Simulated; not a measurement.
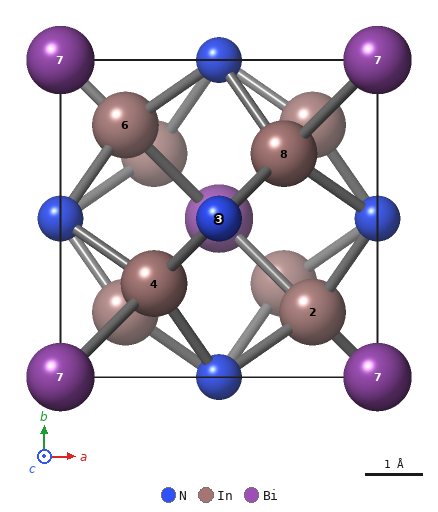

A crystal of In4BiN3 (a generated structure, set up in I-42m), before the relaxation. The picture is a ball-and-stick view of the conventional cell (2 times the calculation's cell), seen along the c axis. Lengths and directions refer to the drawn axes.

Method: DFT, r2SCAN, plane waves, PAW.

The input:
```yaml
crystal:
  lattice:
    - [-2.8036540654, 2.8036540654, 5.1721931412]
    - [2.8036540654, -2.8036540654, 5.1721931412]
    - [2.8036540654, 2.8036540654, -5.1721931412]
  atoms:
    - { symbol: "N", position: [0.25, 0.75, 0.5] }
    - { symbol: In, position: [0.8499863512, 0.4401347604, 0.0] }
    - { symbol: "N", position: [0.5, 0.5, 0.0] }
    - { symbol: In, position: [0.1500136488, 0.1500136488, 0.5901484092] }
    - { symbol: "N", position: [0.75, 0.25, 0.5] }
    - { symbol: In, position: [0.4401347604, 0.8499863512, 0.0] }
    - { symbol: Bi, position: [0.0, 0.0, 0.0] }
    - { symbol: In, position: [0.5598652396, 0.5598652396, 0.4098515908] }
kpoints:
  mp_grid: { grid: [6, 6, 6] }
hamiltonian:
  xc: r2scan
scf:
  occupations: { method: fermi_dirac, width: 0.02 }
relax:
  f_tol: 0.005
  cell: {}
```

Command:
```bash
dft run input.yaml --threads 2 --pin off --max-ram 29491MiB --backend cpu --events-out ev --progress --plain --runs-dir out
```

### What does the optimiser find from here?

The energy falls by 6.8 meV per atom in 3 accepted moves (4 points after the start). Largest force component: 0.059 eV/Å at the start, 0.00064 eV/Å at the end. The pressure goes from −3.06 to −0.02 GPa. At 1 point the geometry stayed and the basis and grid were re-selected for the new cell (energy shift of 0.1 meV per atom at most each time). The atoms keep their places relative to the cell (all moves are under 0.005 Å). The drawn cell changes as follows: a = b 5.607 → 5.537 Å (−1.3 %), c 10.344 → 10.258 Å (−0.8 %); the volume changes by −3.3 %. Among the contacts that change: Bi7–In8 2.780 → 2.745 Å, In2–N5 2.288 → 2.262 Å, In2–N3 2.212 → 2.190 Å. The space group stays I-42m (No. 121). The run took 63 s on 2 threads of AMD EPYC 7R13 Processor (Zen 3) (shared host), peak memory 1.1 GiB.

History of the run:

| step | E − E(0), meV/atom | largest force component, eV/Å | pressure, GPa | volume, Å³/atom | note |
| --- | --- | --- | --- | --- | --- |
| 0 | 0.00 | 0.0590 | -3.06 | 20.328 |  |
| 1 | -1.85 | 0.2499 | 2.15 | 19.283 |  |
| 2 | -6.94 | 0.0256 | -0.08 | 19.663 |  |
| 3 | -6.97 | 0.0006 | -0.02 | 19.654 |  |
| 4 | -6.84 | 0.0006 | -0.02 | 19.654 | same geometry, new basis |

The structure at the end:

```xyz
8
Lattice="-2.7683 2.7683 5.1291 2.7683 -2.7683 5.1291 2.7683 2.7683 -5.1291" Properties=species:S:1:pos:R:3 pbc="T T T"
N     2.7683    0.0000    2.5645
In   -1.1371    1.1371    6.6162
N     0.0000    0.0000    5.1291
In    1.6313    1.6313   -1.4871
N     0.0000    2.7683    2.5645
In    1.1371   -1.1371    6.6162
Bi    0.0000    0.0000    0.0000
In    1.1371    1.1371    3.6420
```

After the run, drawn alike:

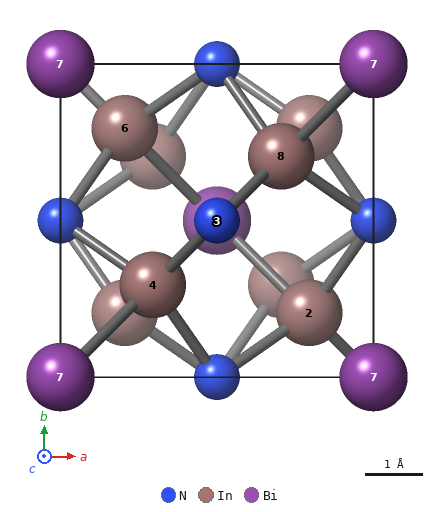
